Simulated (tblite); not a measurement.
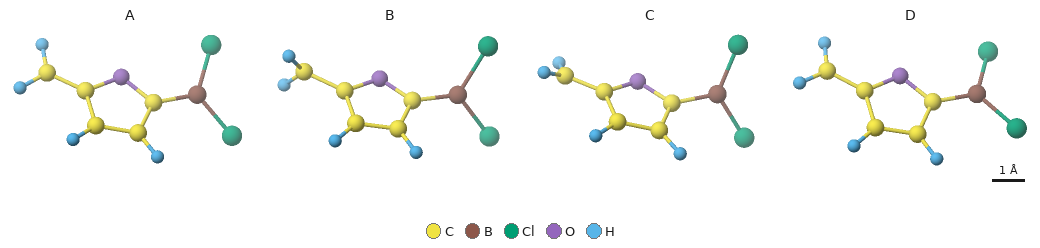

4 geometries from one relaxation of C$_{5}$H$_{4}$BCl$_{2}$O (multiplicity 2), in shuffled order. The picture is a ball-and-stick view, seen at a tilt.

The calculation used GFN2-xTB geometry optimisation, gas phase in tblite 0.8.0. 

Question: Put them in the order of the run, from the start to the converged end.

Answer: B, C, A, D. They are steps 0, 15, 33, 74, at +174.6 kJ/mol, +57.9 kJ/mol, +12.9 kJ/mol relative to the last. The energy falls by 174.6 kJ/mol in 74 geometry steps. The largest moves after the best rigid fit, 1.52 Å, are those of Cl and H atoms. By element the largest moves are H 1.52 Å, Cl 1.51 Å, C 0.19 Å, O 0.14 Å, B 0.07 Å. Among the contacts that change: B–Cl 1.864 → 1.725 Å, B–Cl 1.834 → 1.730 Å, C–C 1.448 → 1.358 Å, C–O 1.307 → 1.360 Å. Among the angles between lasting bonds that change: C–C–H 121.8° → 127.9°, C–B–Cl 125.1° → 119.0°, Cl–B–Cl 113.9° → 119.6°. Groups turn about C–C by about 75°, B–C by about 60°.

The GFN2-xTB geometry optimisation behind this (13 atoms in its input) took 0.81 s on one thread of Intel Xeon at 2.6 GHz, with a peak memory of 0.18 GiB. The host was shared with other jobs, which can slow a run.
